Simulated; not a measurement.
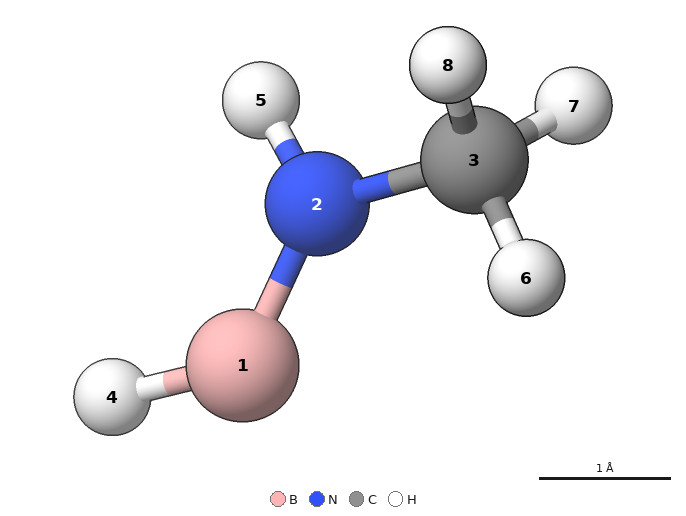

Orthographic view with a scale bar. The species is neutral and a spin doublet. Computed geometry: PBE0-D4/def2-TZVP optimisation. No frequency run is at hand to confirm it as a minimum.

Give an XYZ file in the frame of the picture: x to the right, y up, z towards the viewer, origin at the mean of the atomic positions.

```xyz
8
CH5BN
B   -0.97  -1.20  -0.39
N   -0.40   0.04  -0.27
C    0.81   0.38   0.45
H   -1.97  -1.44  -1.00
H   -0.83   0.84  -0.73
H    1.20  -0.53   0.91
H    1.57   0.80  -0.21
H    0.60   1.11   1.24
```

Cost: the PBE0-D4/def2-TZVP relaxation behind this (8 atoms in its input) took 16 s (wall time) on 2 threads of Arm Neoverse V1. The host was shared, and the program was a development build.
